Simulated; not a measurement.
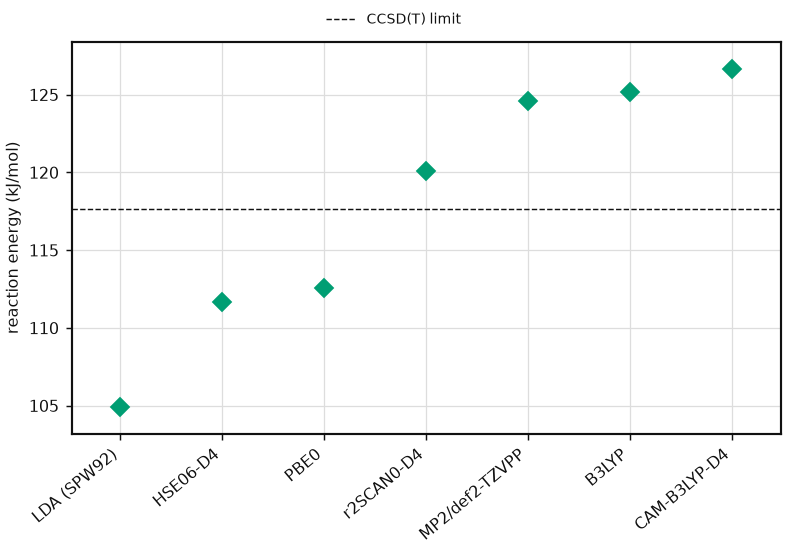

Electronic reaction energy of CH₃BCl₂ (ClBCCl) + AlH₃ ([AlH3]) → CH₅AlBCl ([AlH2][BH]CCl) + HCl (Cl) (SMILES in brackets) at several levels (functionals in def2-TZVPP unless a basis is named), isolated molecules at PBE0-D4 triple-zeta geometries, minima by their frequencies, no zero-point or thermal terms. The line is frozen-core CCSD(T) at the basis limit (MP2 extrapolated from triple and quadruple zeta, plus CCSD(T) less MP2 in a smaller set). No dispersion term is added to PBE0 and B3LYP. The distance of MP2/def2-TZVPP to the limit includes basis error.

Q: What do zero-point energy and temperature add?

A: Zero-point change −0.5 kJ/mol; at 298.15 K and 1 bar the CCSD(T) limit plus thermal terms gives an enthalpy of reaction of 119.3 and a free energy of 117.8 kJ/mol (harmonic PBE0-D4 modes, ideal gas).

Q: What range do the values span, the line included?

A: From 104.9 kJ/mol (LDA (SPW92)) to 126.7 kJ/mol (CAM-B3LYP-D4).

Note: one conformer of each flexible molecule.
